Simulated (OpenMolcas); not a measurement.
**A workflow on [SiH3]+ (SMILES [SiH3+])**

Aim: a single-point energy (UHF/6-31G), then the energy (CASSCF(2,2)/6-31G), then a single-point energy (CASPT2(2,2)/6-31G), then a single-point energy (SC-NEVPT2(2,2)/6-31G), then a single-point energy (MRCI(2,2)/6-31G) of [SiH3]+. 

The results are computed with OpenMolcas 26.06.

### Step 1. The structure to begin with

[SiH3]+: 4 atoms, total charge +1, spin state singlet. SMILES: `[SiH3+]`. The Si1–H4 distance was set to 3.680 Å, away from the relaxed value. At this shape a bond of the SMILES string is far longer than usual.

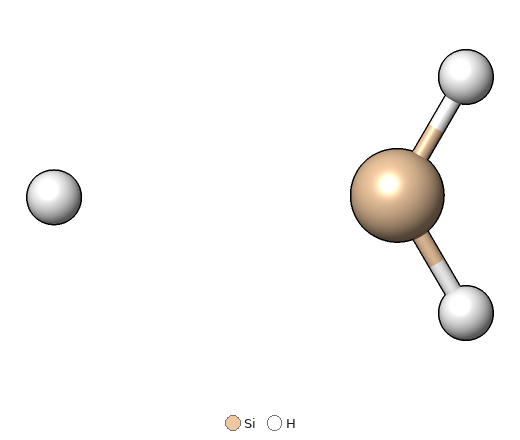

Viewed from a chosen angle; silicon light orange, hydrogen white.

### Step 2. A single-point energy at UHF/6-31G (run 1)

step1.input

```
* H3Si Hartree-Fock

&gateway
 baslib
 $CurrDir
 basisset
 Si.6-31G....
 Si1 0.852741 -1.187538 1.654633 angstrom
 End of Basis
 basisset
 H.6-31G....
 H2 1.539641 -0.512138 2.767633 angstrom
 H3 0.734341 -2.654738 1.644733 angstrom
 H4 -0.568500 0.791700 -1.103100 angstrom
 End of Basis

&seward

&scf
 uhf
 charge
 1
 scramble
 0.25
 prorbitals
 1 1
```

The basis set 6-31G is read from a file made from the Basis Set Exchange's data (not shown).

Started as:

```sh
export MOLCAS_MEM=1860
pymolcas step1.input > step1.log
```

What it wrote:

```text
--- Start Module: gateway ---
[...]
--- Stop Module: gateway /rc=_RC_ALL_IS_WELL_ ---
--- Start Module: seward ---
[...]
      Basis functions           19
--- Stop Module: seward /rc=_RC_ALL_IS_WELL_ ---
--- Start Module: scf ---
[...]
       Convergence after  20 Iterations
[...]
::    Total SCF energy                               -290.1783608985
[...]
      Total spin, S                                     0.6131194631
[...]
      Total electronic charge=   16.000000
      Total            charge=    1.000000
[...]
      Dipole Moment (debye):
      Origin of the operator (angstrom)=    0.8250   -1.1489    1.6008
                   X=  2.0221E-01               Y= -2.8160E-01               Z=  3.9235E-01           Total=  5.2357E-01
      Center of Charge (angstrom)
[...]
--- Stop Module: scf /rc=_RC_ALL_IS_WELL_ ---
[...]
```

Wall time 1.9 s (1 thread of Intel Xeon Platinum 8488C (Sapphire Rapids), shared host); peak memory 0.37 GiB.

### Step 3. The energy at CASSCF(2,2)/6-31G (run 2)

step2.input

```
* H3Si CASSCF
>>> EXPORT MOLCAS_PRINT=2

&gateway
 baslib = $CurrDir
 basisset
 Si.6-31G....
 Si1 0.852741 -1.187538 1.654633 angstrom
 End of Basis
 basisset
 H.6-31G....
 H2 1.539641 -0.512138 2.767633 angstrom
 H3 0.734341 -2.654738 1.644733 angstrom
 H4 -0.568500 0.791700 -1.103100 angstrom
 End of Basis

&seward

&rasscf
 fileorb = $CurrDir/step1.UnaOrb
 spin = 1
 nactel = 2 0 0
 inactive = 7
 ras2 = 2
 orblisting = Nothing
 orbappear = Compact
```

The basis set 6-31G is read from a file made from the Basis Set Exchange's data (not shown).

Started as:

```sh
export MOLCAS_MEM=1860
pymolcas step2.input > step2.log
```

What it wrote:

```text
--- Start Module: gateway ---
[...]
--- Stop Module: gateway /rc=_RC_ALL_IS_WELL_ ---
--- Start Module: seward ---
[...]
      Basis functions           19
--- Stop Module: seward /rc=_RC_ALL_IS_WELL_ ---
--- Start Module: rasscf ---
[...]
      Number of active orbitals                  2
[...]
      Spin quantum number                      0.0
[...]
      Active orbitals                            2
[...]
      Number of CSFs                             3
[...]
      Number of root(s) required                 1
[...]
      Convergence after  7 iterations
[...]
      printout of CI-coefficients larger than  0.05 for root  1
      energy=    -290.179482
      conf/sym  11     Coeff  Weight
             1  20  -0.78148 0.61072
             3  02   0.62393 0.38928
      Natural orbitals and occupation numbers for root  1
      sym 1:   1.221433   0.778567
      ************************************************************************************************************************
      *                                                    Final results                                                     *
[...]
::    RASSCF root number  1 Total energy:   -290.17948230
[...]
      Total electronic charge=   16.000000
      Total            charge=    1.000000
[...]
      Dipole Moment (debye):
      Origin of the operator (angstrom)=    0.8250   -1.1489    1.6008
                   X=  1.7824E-01               Y= -2.4799E-01               Z=  3.4542E-01           Total=  4.6107E-01
      Center of Charge (angstrom)
[...]
--- Stop Module: rasscf /rc=_RC_ALL_IS_WELL_ ---
[...]
```

Run time: 1.6 s. Hardware: 1 thread of Intel Xeon Platinum 8488C (Sapphire Rapids), shared host; peak memory 0.37 GiB.

### Step 4. A single-point energy at CASPT2(2,2)/6-31G (run 3)

step3.input

```
* H3Si CASPT2

&gateway
 baslib = $CurrDir
 basisset
 Si.6-31G....
 Si1 0.852741 -1.187538 1.654633 angstrom
 End of Basis
 basisset
 H.6-31G....
 H2 1.539641 -0.512138 2.767633 angstrom
 H3 0.734341 -2.654738 1.644733 angstrom
 H4 -0.568500 0.791700 -1.103100 angstrom
 End of Basis

&seward

&rasscf
 fileorb = $CurrDir/step2.RasOrb
 spin = 1
 nactel = 2 0 0
 inactive = 7
 ras2 = 2
 orblisting = Nothing
 orbappear = Compact

&caspt2
 imaginary = 0.1
 frozen = 5
```

The basis set 6-31G is read from a file made from the Basis Set Exchange's data (not shown).

Started as:

```sh
export MOLCAS_MEM=1860
pymolcas step3.input > step3.log
```

What it wrote:

```text
--- Start Module: gateway ---
[...]
--- Stop Module: gateway /rc=_RC_ALL_IS_WELL_ ---
[...]
      Basis functions           19
[...]
--- Start Module: rasscf ---
[...]
      Number of active orbitals                  2
[...]
      Spin quantum number                      0.0
[...]
      Active orbitals                            2
[...]
      Number of CSFs                             3
[...]
      Number of root(s) required                 1
[...]
      Convergence after  4 iterations
[...]
      printout of CI-coefficients larger than  0.05 for root  1
      energy=    -290.179482
      conf/sym  11     Coeff  Weight
             1  20  -0.78149 0.61072
             3  02   0.62392 0.38928
      Natural orbitals and occupation numbers for root  1
      sym 1:   1.221442   0.778558
      ************************************************************************************************************************
      *                                                    Final results                                                     *
[...]
::    RASSCF root number  1 Total energy:   -290.17948230
[...]
      Total electronic charge=   16.000000
      Total            charge=    1.000000
[...]
      Dipole Moment (debye):
      Origin of the operator (angstrom)=    0.8250   -1.1489    1.6008
                   X=  1.7816E-01               Y= -2.4797E-01               Z=  3.4544E-01           Total=  4.6104E-01
      Center of Charge (angstrom)
[...]
--- Stop Module: rasscf /rc=_RC_ALL_IS_WELL_ ---
--- Start Module: caspt2 ---
[...]
 ###    WARNING: User changed nr of frozen orbitals.                         ###
 ###############################################################################
[...]
      E2 (Variational):          -0.0336854466
      Total energy:            -290.2131677427
[...]
      Reference weight:           0.98266
[...]
::    CASPT2 Root  1     Total energy:   -290.21316774
[...]
--- Stop Module: caspt2 /rc=_RC_ALL_IS_WELL_ ---
[...]
```

Run time: 1.6 s. Hardware: 1 thread of Intel Xeon Platinum 8488C (Sapphire Rapids), shared host; peak memory 0.37 GiB.

### Step 5. The energy at SC-NEVPT2(2,2)/6-31G (run 4)

step4.input

```
* H3Si NEVPT2

&GATEWAY
 BasLib = $CurrDir
 BasisSet
 Si.6-31G....
 Si1 0.852741 -1.187538 1.654633 angstrom
 End of Basis
 BasisSet
 H.6-31G....
 H2 1.539641 -0.512138 2.767633 angstrom
 H3 0.734341 -2.654738 1.644733 angstrom
 H4 -0.568500 0.791700 -1.103100 angstrom
 End of Basis

&SEWARD

&RASSCF
 FileOrb = $CurrDir/step2.RasOrb
 Spin = 1
 Nactel = 2 0 0
 Inactive = 7
 Ras2 = 2
 OrbListing = Nothing
 OrbAppear = Compact

&CASPT2
 SC-NEVPT2
 Frozen = 5
```

The basis set 6-31G is read from a file made from the Basis Set Exchange's data (not shown).

Started as:

```sh
export MOLCAS_MEM=1860
pymolcas step4.input > step4.log
```

What it wrote:

```text
--- Start Module: gateway ---
[...]
--- Stop Module: gateway /rc=_RC_ALL_IS_WELL_ ---
[...]
      Basis functions           19
[...]
--- Start Module: rasscf ---
[...]
      Number of active orbitals                  2
[...]
      Spin quantum number                      0.0
[...]
      Active orbitals                            2
[...]
      Number of CSFs                             3
[...]
      Number of root(s) required                 1
[...]
      Convergence after  4 iterations
[...]
      printout of CI-coefficients larger than  0.05 for root  1
      energy=    -290.179482
      conf/sym  11     Coeff  Weight
             1  20  -0.78149 0.61072
             3  02   0.62392 0.38928
      Natural orbitals and occupation numbers for root  1
      sym 1:   1.221442   0.778558
      ************************************************************************************************************************
      *                                                    Final results                                                     *
[...]
::    RASSCF root number  1 Total energy:   -290.17948230
[...]
      Total electronic charge=   16.000000
      Total            charge=    1.000000
[...]
      Dipole Moment (debye):
      Origin of the operator (angstrom)=    0.8250   -1.1489    1.6008
                   X=  1.7816E-01               Y= -2.4797E-01               Z=  3.4544E-01           Total=  4.6104E-01
      Center of Charge (angstrom)
[...]
--- Stop Module: rasscf /rc=_RC_ALL_IS_WELL_ ---
--- Start Module: caspt2 ---
[...]
 ###    WARNING: User changed nr of frozen orbitals.                         ###
 ###############################################################################
[...]
      E2 (Variational):          -0.0331780760
[...]
      E2 (Variational):          -0.0331740110
      Total energy:            -290.2126563072
[...]
      Reference weight:           0.98318
[...]
::    SC-NEVPT2 Root  1     Total energy:   -290.21265631
[...]
--- Stop Module: caspt2 /rc=_RC_ALL_IS_WELL_ ---
[...]
```

Run time: 1.6 s. Hardware: 1 thread of Intel Xeon Platinum 8488C (Sapphire Rapids), shared host; peak memory 0.37 GiB.

### Step 6. The energy at MRCI(2,2)/6-31G (run 5)

step5.inp

```
* H3Si MRCI

&gateway
  baslib=$CurrDir
  basisset
  Si.6-31G....
  Si1 0.852741 -1.187538 1.654633 angstrom
  End of Basis
  basisset
  H.6-31G....
  H2 1.539641 -0.512138 2.767633 angstrom
  H3 0.734341 -2.654738 1.644733 angstrom
  H4 -0.568500 0.791700 -1.103100 angstrom
  End of Basis

&seward

&rasscf
  fileorb=$CurrDir/step2.RasOrb
  spin=1
  nactel=2 0 0
  inactive=7
  ras2=2
  orblisting=Nothing
  orbappear=Compact

&motra
  lumorb
  frozen=5

&guga
  electrons=6
  spin=1
  inactive=2
  active=2
  ciall=1

&mrci
  sdci
```

The basis set 6-31G is read from a file made from the Basis Set Exchange's data (not shown).

Started as:

```sh
export MOLCAS_MEM=1860
pymolcas step5.inp > step5.log
```

What it wrote:

```text
--- Start Module: gateway ---
[...]
--- Stop Module: gateway /rc=_RC_ALL_IS_WELL_ ---
[...]
      Basis functions           19
[...]
      Number of active orbitals                  2
[...]
      Spin quantum number                      0.0
[...]
      Active orbitals                            2
[...]
      Number of CSFs                             3
[...]
      Number of root(s) required                 1
[...]
      Convergence after  4 iterations
[...]
      printout of CI-coefficients larger than  0.05 for root  1
      energy=    -290.179482
      conf/sym  11     Coeff  Weight
             1  20  -0.78149 0.61072
             3  02   0.62392 0.38928
      Natural orbitals and occupation numbers for root  1
      sym 1:   1.221442   0.778558
      ************************************************************************************************************************
      *                                                    Final results                                                     *
[...]
::    RASSCF root number  1 Total energy:   -290.17948230
[...]
      Dipole Moment (debye):
      Origin of the operator (angstrom)=    0.8250   -1.1489    1.6008
                   X=  1.7816E-01               Y= -2.4797E-01               Z=  3.4544E-01           Total=  4.6104E-01
      Center of Charge (angstrom)
[...]
      *** WARNING: Default frozen orbitals is overwritten by user input.
      *** Default values:   2
[...]
--- Start Module: guga ---
[...]
--- Stop Module: guga /rc=_RC_ALL_IS_WELL_ ---
--- Start Module: mrci ---
[...]
       (But an ACPF correction will be computed)
       USE THE DEFAULT ACPF G-VALUE GFAC=  0.33333333333333331
[...]
                      CI ENERGY:  -290.22727000
[...]
                ACPF CORRECTION:    -0.00123533
[...]
      Total electronic charge=   16.000000
      Total            charge=    1.000000
[...]
     ACPF CORRECTION:     -0.00123533
[...]
  CI State   1     Total energy:   -290.22727000     QDav:     -0.00187726     QACPF:     -0.00123533
[...]
--- Stop Module: mrci /rc=_RC_ALL_IS_WELL_ ---
[...]
```

Wall time 1.7 s (1 thread of Intel Xeon Platinum 8488C (Sapphire Rapids), shared host); peak memory 0.37 GiB.

### Step 7. Summary of results

| quantity | value |
| --- | --- |
| run 1, UHF/6-31G: total energy | -290.17836 Eh |
| run 1, UHF/6-31G: HOMO energy | -17.34 eV |
| run 1, UHF/6-31G: LUMO energy | -7.27 eV |
| run 1, UHF/6-31G: HOMO–LUMO gap | 10.07 eV |
| run 1, UHF/6-31G: ⟨S²⟩ | 0.989 |
| run 2, CASSCF(2,2)/6-31G: total energy | -290.17948 Eh |
| run 3, CASPT2(2,2)/6-31G: total energy | -290.21317 Eh |
| run 4, SC-NEVPT2(2,2)/6-31G: total energy | -290.21266 Eh |
| run 5, MRCI(2,2)/6-31G: total energy | -290.22727 Eh |

What this shows: ⟨S²⟩ (run 1, UHF/6-31G) is 0.99 where a pure singlet has 0.00: the reference is spin-contaminated. Mulliken charges (run 2, CASSCF(2,2)/6-31G) run from -0.03 on H2 to +1.05 on Si1. Mulliken charges (run 3, CASPT2(2,2)/6-31G) of the CASSCF density run from -0.03 on H2 to +1.05 on Si1; they depend strongly on the basis. Mulliken charges (run 4, SC-NEVPT2(2,2)/6-31G) of the CASSCF density run from -0.03 on H2 to +1.05 on Si1; they depend strongly on the basis.
